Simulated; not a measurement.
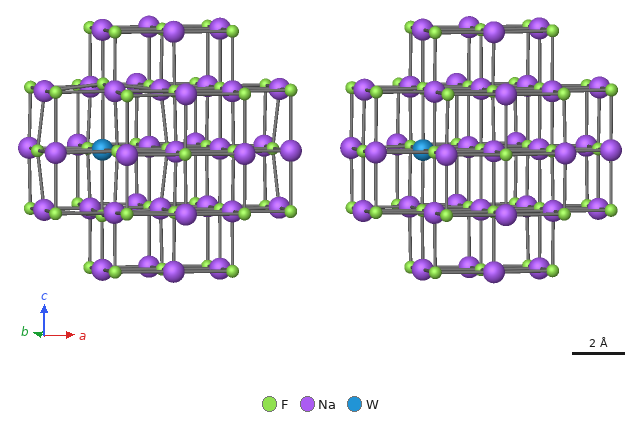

Two geometries of a defect cell of composition F32Na31W (cell charge −1), drawn at one scale. One is the start of a relaxation, the other its converged end. A ball-and-stick model of the atoms within 5.8 Å of the atom that moves most (axes of the cell of the calculation (origin shifted)), seen from a free direction.

Theory: DFT, PBEsol, PAW, plane waves. Set-up: plane-wave cutoff 420 eV; k-point mesh 1 × 1 × 1; mesh shifted by (0.25, 0.25, 0.25); collinear spin; atoms relaxed in a fixed cell; force threshold 0.03 eV/Å; at most 80 steps.

Q: Which of the two is the end point?

A: The left one is the relaxed one. Over 10 geometry steps the energy falls by 0.391 eV per cell of the calculation. The largest force component goes from 0.35 to 0.028 eV/Å. The atom that moves furthest is an F atom (0.26 Å roughly along [2 −1 0]). Largest moves by element: F 0.26 Å, Na 0.09 Å, W 0.03 Å. The cell stays as it was. Near-neighbour distances that change, for instance: F–W 2.280 → 2.537 Å, F–W 2.328 → 2.547 Å, F–Na 2.308 → 2.099 Å, F–Na 2.289 → 2.086 Å. Bond angles that change, for instance: Na–F–Na 179.5° → 166.7°, F–Na–F 90.0° → 102.6°, F–Na–F 90.7° → 102.2°.

Limits of the set-up: the cell is charged, on a uniform background, and energies carry no finite-size correction.

Timing: the PBEsol relaxation behind this (64 atoms in its input) needed 20 s on one NVIDIA GB300 GPU, with 8 threads of Arm Neoverse V2. Command: `dft run in.yaml --threads 8 --pin off --max-ram 118750MiB --runs-dir r --events-out ev --progress --plain --backend cuda --devices 0,`. The host was shared, and the program was a development build.
